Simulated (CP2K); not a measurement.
# C 1s spectrum of trimethylamine

The C K edge of one free molecule of trimethylamine (C₃H₉N), computed by linear-response time-dependent DFT in CP2K (PBE with 45 % exact exchange, aug-cc-pVDZ basis) at a relaxed geometry; the core level is corrected by the GW2X method. Each line is drawn as a Gaussian of 0.6 eV full width. The dashed line marks the ionisation threshold.

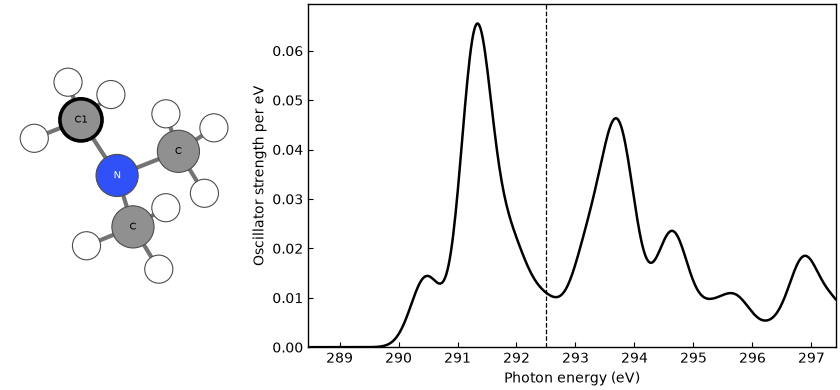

The first maximum, a weak one, lies at 290.5 eV, 2.0 eV below the threshold at 292.5 eV. C1 stands for three atoms with the same bonds; the curves are for one atom. Against measured spectra such C 1s lines come out up to 2.5 eV too high, by how much varies from molecule to molecule. Vibrations aren't included. Lines above the threshold stand for a continuum and depend on the basis set.

Run time: 13 s on 4 threads of Arm Neoverse V2, shared host (CP2K, core-level spectrum, PBEh(45%), all-electron, C3H9N, 13 atoms, basis aug-cc-pVDZ).
